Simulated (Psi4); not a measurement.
# Geometry relaxation, with input and output: HBr (part 1 of 3)

The run: geometry relaxation of HBr. Method and program: CAM-B3LYP/def2-TZVP, RKS (Psi4 1.11).

The geometry comes from this level: MMFF94 from SMILES.

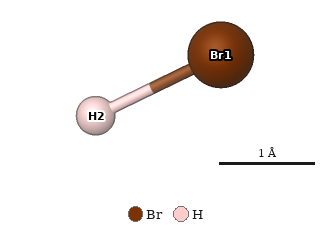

*The starting structure (ball-and-stick view, seen at an oblique angle; atoms are numbered from 1 in the order of the input).*

## The input (run.py)
```python
import psi4
from rdkit import Chem
from rdkit.Chem import AllChem

psi4.set_memory('1600 MB')
psi4.set_num_threads(1)
psi4.set_output_file('output.dat', False)

rd = Chem.AddHs(Chem.MolFromSmiles('Br'))
AllChem.EmbedMolecule(rd, randomSeed=952)
AllChem.MMFFOptimizeMolecule(rd, maxIters=2000)
atoms = '\n'.join(Chem.MolToXYZBlock(rd).splitlines()[2:])
m = psi4.geometry('0 1\n' + atoms + '\nsymmetry c1')

psi4.set_options({
    'basis': 'def2-TZVP',
    'geom_maxiter': 60,
})

result, w = psi4.optimize('cam-b3lyp', molecule=m, return_wfn=True)
print('E =', round(result, 9))
print(m.to_string(dtype='xyz', units='Angstrom'))
for k, v in sorted(psi4.core.scalar_variables().items()):
    print(f'{k:45s} {v:18.10f}')
```

Hardware: 1 thread of Intel Xeon @ 2.90GHz (Ice Lake), 16 GiB of memory available, shared host.

Run as:
```bash
python run.py
```

## What the program printed
```
Psi4 1.11 release

gradient() will perform analytic gradient computation.

   => Loading Basis Set <=

    Name: DEF2-TZVP
    Role: ORBITAL
    Keyword: BASIS

         ---------------------------------------------------------
                                   SCF
                              RKS Reference
                        1 Threads,   1525 MiB Core
         ---------------------------------------------------------

  ==> Geometry <==

    Molecular point group: c1
    Full point group: C_inf_v

    Geometry (in Angstrom), charge = 0, multiplicity = 1:

       Center              X                  Y                   Z               Mass
    ------------   -----------------  -----------------  -----------------  -----------------
         BR           0.000000000000     0.000000000000     0.019158623334    78.918337600000
         H            0.000000000000     0.000000000000    -1.500227376666     1.007825032230

  Running in c1 symmetry.

  Rotational constants: A = ************  B =      7.33814  C =      7.33814 [cm^-1]
  Rotational constants: A = ************  B = 219991.98150  C = 219991.98150 [MHz]
  Nuclear repulsion =   12.189925649867778

  Charge       = 0
  Multiplicity = 1
  Electrons    = 36
  Nalpha       = 18
  Nbeta        = 18

  ==> Algorithm <==

  SCF Algorithm Type is DF.
  DIIS enabled.
  MOM disabled.
  Fractional occupation disabled.
  Guess Type is SAD.
  Energy threshold   = 1.00e-08
  Density threshold  = 1.00e-08
  Integral threshold = 1.00e-12

  ==> Primary Basis <==

  Basis Set: DEF2-TZVP
    Blend: DEF2-TZVP
    Number of shells: 20
    Number of basis functions: 54
    Number of Cartesian functions: 61
    Spherical Harmonics?: true
    Max angular momentum: 3

  ==> DFT Potential <==

   => LibXC <=

    Version 7.1.2

   => Composite Functional: CAM-B3LYP <=

    CAM-B3LYP Hyb-GGA Exchange-Correlation Functional

    Deriv               =              1
    GGA                 =           TRUE
    Meta                =          FALSE

    Exchange Hybrid     =           TRUE
    MP2 Hybrid          =          FALSE

   => Exchange Functionals <=

    0.3500         Becke 88 [omega = 0.3300]
    0.4600   Short-range recipe for B88 functional - erf [omega = 0.3300]

   => Exact (HF) Exchange <=

    0.4600            HF,LR [omega = 0.3300]
    0.1900               HF

   => Correlation Functionals <=

    0.1900   Vosko, Wilk & Nusair (VWN5)
    0.8100   Lee, Yang & Parr

   => LibXC Density Thresholds  <==

    XC_HYB_GGA_XC_CAM_B3LYP:  1.00E-14

   => Molecular Quadrature <=

    Radial Scheme          =       TREUTLER
    Pruning Scheme         =           NONE
    Nuclear Scheme         =       TREUTLER

    Blocking Scheme        =         OCTREE
    BS radius alpha        =              1
    Pruning alpha          =              1
    Radial Points          =             75
    Spherical Points       =            302
    Total Points           =          42517
    Total Blocks           =            387
    Max Points             =            253
    Max Functions          =             54
    Weights Tolerance      =       1.00E-15

   => Loading Basis Set <=

    Name: (DEF2-TZVP AUX)
    Role: JKFIT
    Keyword: DF_BASIS_SCF

  ==> Integral Setup <==

  DFHelper Memory: AOs need 0.020 GiB; user supplied 1.058 GiB.
  SCF_SUBTYPE=INCORE selected. In-core MEM_DF algorithm will be used.
  Using in-core AOs.

  ==> MemDFJK: Density-Fitted J/K Matrices <==

    J tasked:                   Yes
    K tasked:                   Yes
    wK tasked:                  Yes
    Omega:                3.300E-01
    Memory [MiB]:              1083
    Algorithm:                 Core
    Schwarz Cutoff:           1E-12
    Mask sparsity (%):       0.0000
    Fitting Condition:        1E-10

   => Auxiliary Basis Set <=

  Basis Set: (DEF2-TZVP AUX)
    Blend: DEF2-UNIVERSAL-JKFIT
    Number of shells: 66
    Number of basis functions: 284
    Number of Cartesian functions: 391
    Spherical Harmonics?: true
    Max angular momentum: 5

  Cached 100.0% of DFT collocation blocks in 0.059 [GiB].

  Minimum eigenvalue in the overlap matrix is 1.9542635802E-02.
  Reciprocal condition number of the overlap matrix is 5.0420092993E-03.
    Using symmetric orthogonalization.

  ==> Pre-Iterations <==

  SCF Guess: Superposition of Atomic Densities via on-the-fly atomic UHF (no occupation information).

   -------------------------
    Irrep   Nso     Nmo
   -------------------------
     A         54      54
   -------------------------
    Total      54      54
   -------------------------

  ==> Iterations <==

                           Total Energy        Delta E     RMS |[F,P]|

   @DF-RKS iter SAD: -2573.27470650784471   -2.57327e+03   0.00000e+00
   @DF-RKS iter   1: -2574.55421660634647   -1.27951e+00   2.73220e-02 ADIIS/DIIS
   @DF-RKS iter   2: -2574.62428264149412   -7.00660e-02   2.46689e-02 ADIIS/DIIS
   @DF-RKS iter   3: -2574.87877503942491   -2.54492e-01   5.04602e-04 ADIIS/DIIS
   @DF-RKS iter   4: -2574.87902699677852   -2.51957e-04   2.21187e-04 ADIIS/DIIS
   @DF-RKS iter   5: -2574.87911286142662   -8.58646e-05   1.23883e-05 DIIS
   @DF-RKS iter   6: -2574.87911334189812   -4.80471e-07   3.90078e-06 DIIS
   @DF-RKS iter   7: -2574.87911337047581   -2.85777e-08   7.69849e-07 DIIS
   @DF-RKS iter   8: -2574.87911337134074   -8.64929e-10   4.97424e-08 DIIS
   @DF-RKS iter   9: -2574.87911337135029   -9.54969e-12   3.55639e-09 DIIS
  Energy and wave function converged.

  ==> Post-Iterations <==

   Electrons on quadrature grid:
      Ntotal   =   35.9999996057 ; deviation = -3.943e-07

    Orbital Energies [Eh]
    ---------------------

    Doubly Occupied:

       1A   -482.934939     2A    -62.577166     3A    -56.395322
       4A    -56.391504     5A    -56.391504     6A     -8.779134
       7A     -6.610897     8A     -6.598922     9A     -6.598922
      10A     -2.727219    11A     -2.723625    12A     -2.723625
      13A     -2.714160    14A     -2.714160    15A     -0.867877
      16A     -0.497352    17A     -0.370095    18A     -0.370095

    Virtual:

      19A      0.005417    20A      0.211212    21A      0.288900
      22A      0.288900    23A      0.289300    24A      0.327004
      25A      0.327004    26A      0.358087    27A      0.358087
      28A      0.536990    29A      0.730890    30A      1.303777
      31A      1.327570    32A      1.327570    33A      1.369172
      34A      1.369172    35A      1.392164    36A      1.392164
      37A      1.578205    38A      1.578205    39A      1.595454
      40A      1.595454    41A      1.623813    42A      1.626969
      43A      1.626969    44A      1.698963    45A      1.978069
      46A      1.978069    47A      2.359816    48A      2.818690
      49A      4.013902    50A      4.013902    51A      4.033508
      52A      4.033508    53A      4.214217    54A      7.211594

    Final Occupation by Irrep:
              A
    DOCC [    18 ]
    NA   [    18 ]
    NB   [    18 ]

  @DF-RKS Final Energy: -2574.87911337135029

   => Energetics <=

    Nuclear Repulsion Energy =             12.1899256498677779
    One-Electron Energy =               -3606.6789229159489878
    Two-Electron Energy =                1091.3371913148796466
    DFT Exchange-Correlation Energy =     -71.7273074201491170
    Empirical Dispersion Energy =           0.0000000000000000
    VV10 Nonlocal Energy =                  0.0000000000000000
    Total Energy =                      -2574.8791133713507406

Computation Completed

Properties will be evaluated at   0.000000,   0.000000,   0.000000 [a0]

Properties computed using the SCF density matrix

 Multipole Moments:

 ------------------------------------------------------------------------------------
     Multipole            Electronic (a.u.)      Nuclear  (a.u.)        Total (a.u.)
 ------------------------------------------------------------------------------------

 L = 1.  Multiply by 2.5417464519 to convert [e a0] to [Debye]
 Dipole X            :          0.0000000            0.0000000            0.0000000
 Dipole Y            :         -0.0000000            0.0000000           -0.0000000
 Dipole Z            :          1.1706091           -1.5678596           -0.3972505
 Magnitude           :                                                    0.3972505

 ------------------------------------------------------------------------------------

	total time  =          1 seconds =       0.02 minutes

         ------------------------------------------------------------
                                   SCF GRAD
         ------------------------------------------------------------

  ==> Geometry <==

    Molecular point group: c1
    Full point group: C_inf_v

    Geometry (in Angstrom), charge = 0, multiplicity = 1:

       Center              X                  Y                   Z               Mass
    ------------   -----------------  -----------------  -----------------  -----------------
         BR           0.000000000000     0.000000000000     0.019158623334    78.918337600000
         H            0.000000000000     0.000000000000    -1.500227376666     1.007825032230

  Nuclear repulsion =   12.189925649867778

  ==> Basis Set <==

  Basis Set: DEF2-TZVP
    Blend: DEF2-TZVP
    Number of shells: 20
    Number of basis functions: 54
    Number of Cartesian functions: 61
    Spherical Harmonics?: true
    Max angular momentum: 3

  ==> DFJKGrad: Density-Fitted SCF Gradients <==

    Gradient:                    1
    J tasked:                  Yes
    K tasked:                  Yes
    wK tasked:                 Yes
    Omega:               3.300E-01
    Integrals threads:           1
    Memory [MiB]:             1144
    Schwarz Cutoff:          1E-12
    Fitting Condition:       1E-10

   => Auxiliary Basis Set <=

  Basis Set: (DEF2-TZVP AUX)
    Blend: DEF2-UNIVERSAL-JKFIT
    Number of shells: 66
    Number of basis functions: 284
    Number of Cartesian functions: 391
    Spherical Harmonics?: true
    Max angular momentum: 5

   => Molecular Quadrature <=

    Radial Scheme          =       TREUTLER
    Pruning Scheme         =           NONE
    Nuclear Scheme         =       TREUTLER

    Blocking Scheme        =         OCTREE
    BS radius alpha        =              1
    Pruning alpha          =              1
    Radial Points          =             75
    Spherical Points       =            302
    Total Points           =          42517
    Total Blocks           =            387
    Max Points             =            253
    Max Functions          =             54
    Weights Tolerance      =       1.00E-15

  -Total Gradient:
     Atom            X                  Y                   Z
    ------   -----------------  -----------------  -----------------
       1        0.000000000003     0.000000000001     0.039678064636
       2        0.000000000000    -0.000000000001    -0.039671746482

	total time  =          1 seconds =       0.02 minutes

    			-----------------------------------------

    			 OPTKING 3.0: for geometry optimizations

    			        with contributions from

    			-----------------------------------------

	                            ===> Fragment 1 <==

	 Z (Atomic Numbers)          Masses                          Geom
	      35.000000            78.918338          0.00000000  0.00000000  0.03620455
	       1.000000             1.007825          0.00000000  0.00000000 -2.83501887

	 - Coordinate -           - BOHR/RAD -       - ANG/DEG -
	 R(1,2)           =         2.871223           1.519386

	        --- Internal Coordinate Step in ANG or DEG, aJ/ANG or AJ/DEG ---
	-------------------------------------------------------------------------------
	           Coordinate      Previous         Force          Change          New
	           ----------      --------        ------          ------        ------
	               R(1,2)       1.51939       -0.32687       -0.12375       1.39564
	-------------------------------------------------------------------------------

	                                 ==> Convergence Check <==

	Measures of convergence in internal coordinates in au.

	Criteria marked as inactive (o), active & met (*), and active & unmet ( ).

	----------------------------------------------------------------------------------------------~
	   Step    Total Energy     Delta E     Max Force     RMS Force      Max Disp      RMS Disp   ~
	----------------------------------------------------------------------------------------------~
	  Convergence Criteria     1.00e-06 *    3.00e-04 *             o    1.20e-03 *             o~
	----------------------------------------------------------------------------------------------~
	     1   -2574.87911337   -2.57e+03      3.97e-02      3.97e-02 o    2.34e-01      2.34e-01 o  ~
	----------------------------------------------------------------------------------------------

Next Geometry in Ang
	Fragment 1 (Ang)

	   Br   0.0000000000   0.0000000000  -0.0427158666
	    H   0.0000000000   0.0000000000  -1.4383528867

    Structure for next step:
    Molecular point group: c1
    Full point group: C_inf_v

    Geometry (in Angstrom), charge = 0, multiplicity = 1:

    BR           0.000000000000     0.000000000000     0.017598216635
    H            0.000000000000     0.000000000000    -1.378038803507

gradient() will perform analytic gradient computation.

  ==> Geometry <==

    Molecular point group: c1
    Full point group: C_inf_v

    Geometry (in Angstrom), charge = 0, multiplicity = 1:

       Center              X                  Y                   Z               Mass
    ------------   -----------------  -----------------  -----------------  -----------------
         BR           0.000000000000     0.000000000000     0.017598216635    78.918337600000
         H            0.000000000000     0.000000000000    -1.378038803507     1.007825032230

  Running in c1 symmetry.

  Rotational constants: A = ************  B =      8.69716  C =      8.69716 [cm^-1]
  Rotational constants: A = ************  B = 260734.27809  C = 260734.27809 [MHz]
  Nuclear repulsion =   13.270787537263702

  Charge       = 0
  Multiplicity = 1
  Electrons    = 36
  Nalpha       = 18
  Nbeta        = 18

  ==> Algorithm <==

  SCF Algorithm Type is DF.
  DIIS enabled.
  MOM disabled.
  Fractional occupation disabled.
  Guess Type is READ.
  Energy threshold   = 1.00e-08
  Density threshold  = 1.00e-08
  Integral threshold = 1.00e-12

   => Molecular Quadrature <=

    Radial Scheme          =       TREUTLER
    Pruning Scheme         =           NONE
    Nuclear Scheme         =       TREUTLER

    Blocking Scheme        =         OCTREE
    BS radius alpha        =              1
    Pruning alpha          =              1
    Radial Points          =             75
    Spherical Points       =            302
    Total Points           =          42511
    Total Blocks           =            384
    Max Points             =            253
    Max Functions          =             54
    Weights Tolerance      =       1.00E-15

   => Loading Basis Set <=

    Name: DEF2-TZVP
    Role: ORBITAL
    Keyword: BASIS

  Reading orbitals from file scr/output.default.6822.180.npy, no projection.
```

Time and hardware: the Psi4 run behind this (2 atoms in its input) needed 9.9 s of wall time on one thread of Intel Xeon Platinum 8375C (Ice Lake). The machine was shared with other jobs.
